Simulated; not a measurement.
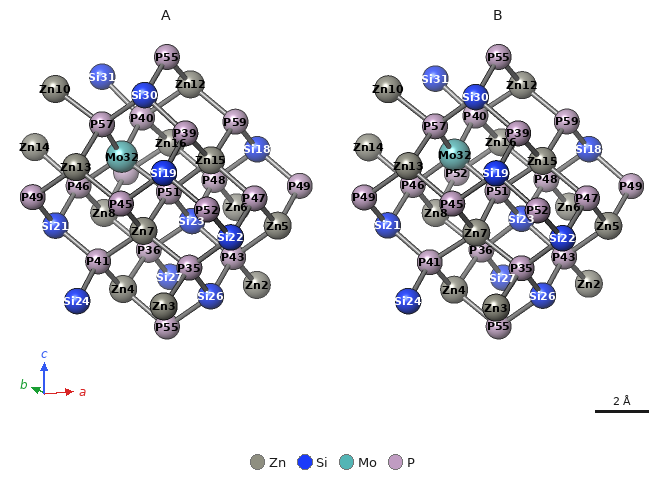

Two geometries of a defect cell of composition Zn$_{16}$Si$_{15}$MoP$_{32}$ (cell charge +2), drawn at one scale. One is the start of a relaxation, the other its converged end. A ball-and-stick model of the atoms within 5.8 Å of the atom that moves most (axes of the cell of the calculation (origin shifted)), seen slightly off an axis.

Computed with an electronic-structure code, DFT, PBEsol, PAW, plane waves. Settings: plane-wave cutoff 420 eV; k-point mesh 1 × 1 × 1; mesh shifted by (0.25, 0.25, 0.25); no spin polarisation; atoms relaxed in a fixed cell; force threshold 0.03 eV/Å; at most 80 steps.

> Which one is relaxed?

Structure A is the relaxed one. P51 moves most: 0.16 Å along [3 1 −1]. By element the largest moves are P 0.16 Å, Si 0.13 Å, Mo 0.12 Å, Zn 0.08 Å. The cell doesn't change. Some distances before and after: Si31–P40 2.204 → 2.330 Å, Mo32–P57 2.205 → 2.303 Å, Zn12–P40 2.377 → 2.472 Å, Mo32–P46 2.214 → 2.309 Å. Among the angles between lasting bonds that change: Zn7–P51–Mo32 110.0° → 100.0°, Zn13–P57–Mo32 109.6° → 103.1°, Si21–P46–Mo32 113.0° → 106.6°. Over 4 geometry steps the energy falls by 0.865 eV per cell of the calculation. Largest force component: 1.4 eV/Å at the start, 0.021 eV/Å at the end.

Limits of the set-up: the cell is charged, on a uniform background, and energies carry no finite-size correction.

Run time: the PBEsol relaxation behind this (64 atoms in its input) took 4.4 s of wall time on one NVIDIA GB200 GPU, with 8 threads of Arm Neoverse V2. Command: `dft run in.yaml --threads 8 --pin off --max-ram 118750MiB --runs-dir r --events-out ev --progress --plain --backend cuda --devices 0, --max-vram 170GiB`. The host was shared, so the time is rough. The program was a development build.
